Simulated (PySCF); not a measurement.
C8H9B

```csv
atom,x (Å),y (Å),z (Å)
B,2.4691,-0.0177,0.2850
C,0.9391,-0.1064,0.1207
C,0.0948,-0.8706,-0.9367
C,-0.9515,-1.2185,0.1402
C,-1.7398,0.0621,-0.2097
C,-0.6855,0.4115,-1.2824
C,0.1196,1.1934,-0.2315
C,-0.9243,0.8454,0.8418
C,-0.1427,-0.4340,1.1912
H,2.9226,0.3440,1.3018
H,3.1758,-0.2608,-0.6156
H,0.5010,-1.5657,-1.6623
H,-1.3858,-2.1997,0.2946
H,-2.8141,0.1224,-0.3422
H,-0.9022,0.7624,-2.2851
H,0.5712,2.1675,-0.3789
H,-1.3343,1.5451,1.5611
H,0.0782,-0.7741,2.1963
```

Geometry: GFN2-xTB.

All numbers below come from PBE0/pcSseg-1, SCF density, gas phase, non-relativistic in PySCF.

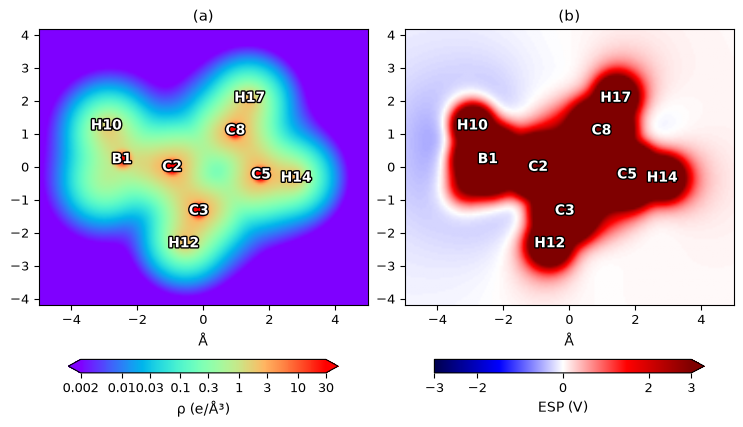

Figure 1. (a) total electron density; (b) electrostatic potential on the plane of atoms C5, C8 and H17.

What does the map show?

- The section cuts through B, C and H sites.
- C–C (1.55 Å): ρ is about 1.6 e/Å³ halfway.
- C–B (1.54 Å): the density is about 1.5 e/Å³ at the midpoint.
- C–H (1.08 Å): the density is about 2 e/Å³ at the midpoint.
- B–H (1.17 Å): ρ is about 1.3 e/Å³ halfway.
- Outside the dense part of the molecule the potential is most negative (−0.5 V) near H10.

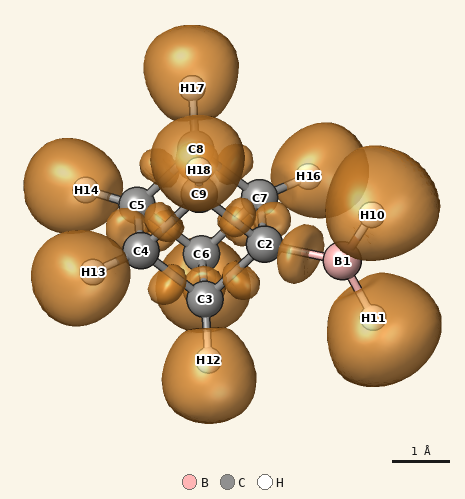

Figure 2. Isosurface of the ELF at 0.85 (orange), seen at an oblique angle. Core shells and regions of very low density are left out.

Where are the electrons localised?

The ELF exceeds this value in one region between bonded B–C atoms (shared pairs), twelve regions between bonded C–C atoms (shared pairs) and nine regions around hydrogen nuclei.


C–C (1.54 Å): the ELF peaks at about 0.95 between the atoms (a covalent bond). C–B (1.54 Å): the ELF peaks at about 1 between the atoms (a shared electron pair).

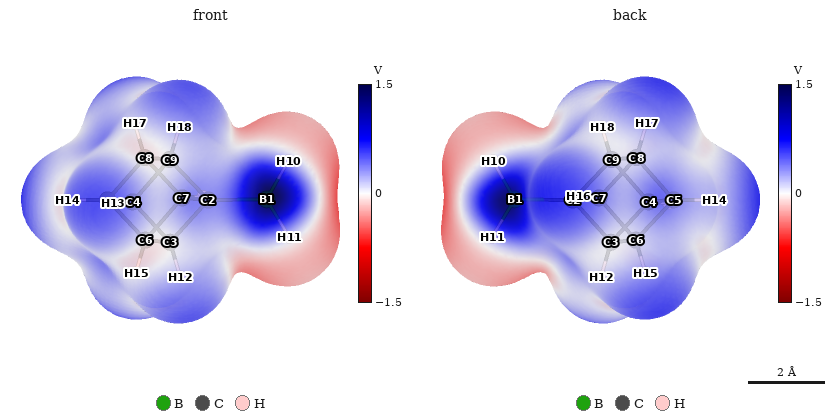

Figure 3. The electrostatic potential painted on the density surface at 0.002 e/bohr³, seen from the front and from behind; red is negative and blue positive.

Describe the electrostatic potential map.

The most negative region (about −0.5 V, or −12 kcal/mol for a unit charge) lies over H11, the most positive (about +1.3 V, or +30 kcal/mol for a unit charge) over B1.

How polar is the molecule by this calculation?

Its dipole moment is 1.02 D.

Timing: the PBE0/pcSseg-1 NMR shielding run behind this (18 atoms in its input) needed 68 s on one thread of Arm Neoverse N1, with a peak memory of 0.87 GiB. The host was shared, so the time is rough.
